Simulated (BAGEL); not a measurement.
**HF/6-31G(d) (density fitting with qzvpp-jkfit, spherical functions) run of CH6SeSi (SMILES C[Se][SiH3])**

Aim: the energy change on altering one bond length of CH6SeSi at HF/6-31G* (density fitting with qzvpp-jkfit, spherical functions), from 2 runs. 

The calculation is run with BAGEL 1.2.2.

1 further run of the same task is left out (set aside as unsound or not needed). Runs told in other sessions of the task aren't counted.

### 1 Starting point

The species is CH6SeSi (9 atoms), meant as a singlet with charge 0. As SMILES, `C[Se][SiH3]`. The coordinates come from a PBE0-D4/def2-TZVP relaxation.

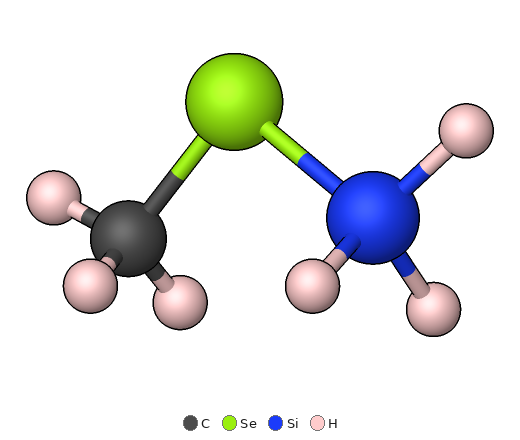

The structure, seen from a chosen angle (carbon dark grey, selenium green, silicon blue, hydrogen pink).

### 2 The energy at HF/6-31G(d) (density fitting with qzvpp-jkfit, spherical functions)

File input.json:

```json
{ "bagel" : [

{
  "title" : "molecule",
  "basis" : "6-31gs.json",
  "df_basis" : "qzvpp-jkfit",
  "angstrom" : true,
  "geometry" : [
    { "atom" : "C", "xyz" : [      -0.668100,       0.984200,      -1.065900 ] },
    { "atom" : "Se", "xyz" : [       1.178300,       0.439400,      -0.707400 ] },
    { "atom" : "Si", "xyz" : [       0.707700,      -0.956900,       1.014600 ] },
    { "atom" : "H", "xyz" : [      -1.267600,       0.121600,      -1.350400 ] },
    { "atom" : "H", "xyz" : [      -0.625200,       1.687600,      -1.895400 ] },
    { "atom" : "H", "xyz" : [      -1.092900,       1.476200,      -0.193100 ] },
    { "atom" : "H", "xyz" : [       2.004900,      -1.515500,       1.468900 ] },
    { "atom" : "H", "xyz" : [      -0.196600,      -2.055300,       0.581100 ] },
    { "atom" : "H", "xyz" : [       0.048100,      -0.227500,       2.130400 ] }
  ]
},

{
  "title" : "hf"
},

{
  "title" : "print",
  "file" : "orbitals.molden",
  "orbitals" : true
}

]}
```

The basis set 6-31G* is read from a file made from the Basis Set Exchange's data (not shown).

Launch:

```sh
$ BAGEL_NUM_THREADS=1 BAGEL input.json > input.out
```

The log of the run:

```text
* using 1 threads per process

  ===============================================================
  ===============================================================

  *** Geometry ***

  { "atom" : "C", "xyz" : [     -1.262526,      1.859868,     -2.014259 ] },
  { "atom" : "Se", "xyz" : [      2.226664,      0.830346,     -1.336792 ] },
  { "atom" : "Si", "xyz" : [      1.337359,     -1.808279,      1.917316 ] },
  { "atom" : "H", "xyz" : [     -2.395417,      0.229791,     -2.551886 ] },
  { "atom" : "H", "xyz" : [     -1.181457,      3.189102,     -3.581787 ] },
  { "atom" : "H", "xyz" : [     -2.065282,      2.789614,     -0.364906 ] },
  { "atom" : "H", "xyz" : [      3.788712,     -2.863880,      2.775819 ] },
  { "atom" : "H", "xyz" : [     -0.371520,     -3.883954,      1.098120 ] },
  { "atom" : "H", "xyz" : [      0.090896,     -0.429913,      4.025873 ] },

  Number of auxiliary basis functions:      577

  Since a DF basis is specified, we compute 2- and 3-index integrals:
    o Being stored without compression. Storage requirement is 0.027 GB

  Number of basis functions:       76
  Number of electrons      :       60

    * METHOD: MOLECULE                             0.62

  *** RHF ***

  === Nuclear Repulsion ===
   254.3932996856

      * DIIS with orbital gradients will be used.

  === RHF iteration (6-31gs.json) ===
      0      -2729.74199038          0.01160659           0.15
      1      -2729.81424519          0.00477234           0.15
      2      -2729.82420750          0.00146448           0.15
      3      -2729.82525353          0.00021585           0.15
      4      -2729.82529387          0.00004963           0.15
      5      -2729.82529707          0.00001337           0.15
      6      -2729.82529729          0.00000428           0.15
      7      -2729.82529731          0.00000146           0.15
      8      -2729.82529731          0.00000040           0.15
      9      -2729.82529731          0.00000012           0.15
     10      -2729.82529731          0.00000004           0.15
     11      -2729.82529731          0.00000001           0.15
     12      -2729.82529731          0.00000000           0.14
    * SCF iteration converged.

    * Permanent dipole moment:
           (    0.641200,     0.036639,    -0.142323) a.u.

    * METHOD: HF                                   2.33

    * METHOD: PRINT                                0.02

  ===============================================================
```

Wall time 3.3 s (1 thread of Arm Neoverse N1, shared host); peak memory 0.14 GiB.

### 3 The distorted shape

File calc.json:

```json
{ "bagel": [

{
  "title": "molecule",
  "basis": "6-31gs.json",
  "df_basis": "qzvpp-jkfit",
  "angstrom": "true",
  "geometry": [
    { "atom": "C", "xyz": [      -0.702421,       0.421464,      -0.402282 ] },
    { "atom": "Se", "xyz": [       1.143979,      -0.123336,      -0.043782 ] },
    { "atom": "Si", "xyz": [       0.673379,      -1.519636,       1.678218 ] },
    { "atom": "H", "xyz": [      -1.301921,      -0.441136,      -0.686782 ] },
    { "atom": "H", "xyz": [      -0.625200,       1.687600,      -1.895400 ] },
    { "atom": "H", "xyz": [      -1.127221,       0.913464,       0.470518 ] },
    { "atom": "H", "xyz": [       1.970579,      -2.078236,       2.132518 ] },
    { "atom": "H", "xyz": [      -0.230921,      -2.618036,       1.244718 ] },
    { "atom": "H", "xyz": [       0.013779,      -0.790236,       2.794018 ] }
  ]
},

{
  "title": "hf"
},

{
  "title": "print",
  "file": "orbitals.molden",
  "orbitals": "true"
}

]}
```

The basis set 6-31G* is read from a file made from the Basis Set Exchange's data (not shown).

Launch:

```sh
$ BAGEL_NUM_THREADS=1 BAGEL calc.json > calc.out
```

The log of the run:

```text
* using 1 threads per process

  ===============================================================
  ===============================================================

  *** Geometry ***

  { "atom" : "C", "xyz" : [     -1.327383,      0.796452,     -0.760203 ] },
  { "atom" : "Se", "xyz" : [      2.161807,     -0.233071,     -0.082736 ] },
  { "atom" : "Si", "xyz" : [      1.272502,     -2.871696,      3.171372 ] },
  { "atom" : "H", "xyz" : [     -2.460274,     -0.833626,     -1.297830 ] },
  { "atom" : "H", "xyz" : [     -1.181457,      3.189102,     -3.581787 ] },
  { "atom" : "H", "xyz" : [     -2.130139,      1.726197,      0.889150 ] },
  { "atom" : "H", "xyz" : [      3.723855,     -3.927297,      4.029875 ] },
  { "atom" : "H", "xyz" : [     -0.436377,     -4.947371,      2.352176 ] },
  { "atom" : "H", "xyz" : [      0.026039,     -1.493330,      5.279929 ] },

  Number of auxiliary basis functions:      577

  Since a DF basis is specified, we compute 2- and 3-index integrals:
    o Being stored without compression. Storage requirement is 0.027 GB

  Number of basis functions:       76
  Number of electrons      :       60

    * METHOD: MOLECULE                             0.63

  *** RHF ***

  === Nuclear Repulsion ===
   251.0975771468

      * DIIS with orbital gradients will be used.

  === RHF iteration (6-31gs.json) ===
      0      -2729.58199991          0.01162529           0.15
      1      -2729.66161164          0.00543447           0.14
      2      -2729.67507204          0.00165475           0.14
      3      -2729.67688480          0.00038734           0.14
      4      -2729.67701891          0.00015687           0.15
      5      -2729.67704169          0.00005526           0.15
      6      -2729.67704604          0.00001836           0.15
      7      -2729.67704660          0.00000466           0.15
      8      -2729.67704662          0.00000153           0.15
      9      -2729.67704662          0.00000049           0.15
     10      -2729.67704662          0.00000021           0.15
     11      -2729.67704662          0.00000007           0.15
     12      -2729.67704662          0.00000003           0.15
     13      -2729.67704662          0.00000001           0.15
    * SCF iteration converged.

    * Permanent dipole moment:
           (    0.506722,     0.349925,    -0.489022) a.u.

    * METHOD: HF                                   2.45

    * METHOD: PRINT                                0.02

  ===============================================================
```

Wall time 3.3 s (1 thread of Arm Neoverse N1, shared host); peak memory 0.14 GiB.

### 4 What came out

At HF/6-31G* (density fitting with qzvpp-jkfit, spherical functions):

| quantity | value |
| --- | --- |
| first shape: total energy | -2729.82530 Eh |
| first shape: dipole moment | 1.67 D |
| first shape: HOMO energy | -9.05 eV |
| first shape: LUMO energy | 3.27 eV |
| first shape: HOMO–LUMO gap | 12.33 eV |
| distorted shape: total energy | -2729.67705 Eh |
| distorted shape: dipole moment | 2.00 D |
| distorted shape: HOMO energy | -9.29 eV |
| distorted shape: LUMO energy | 1.56 eV |
| distorted shape: HOMO–LUMO gap | 10.85 eV |
| energy change with the C1–H5 bond stretched from 1.088 to 1.959 Å | 4.034 eV |

With the C1–H5 bond stretched from 1.088 to 1.959 Å the energy rises by 4.03 eV (93 kcal/mol). The first shape isn't relaxed at this level, so the change isn't measured from a minimum. A restricted reference can't describe the breaking bond well at this length.
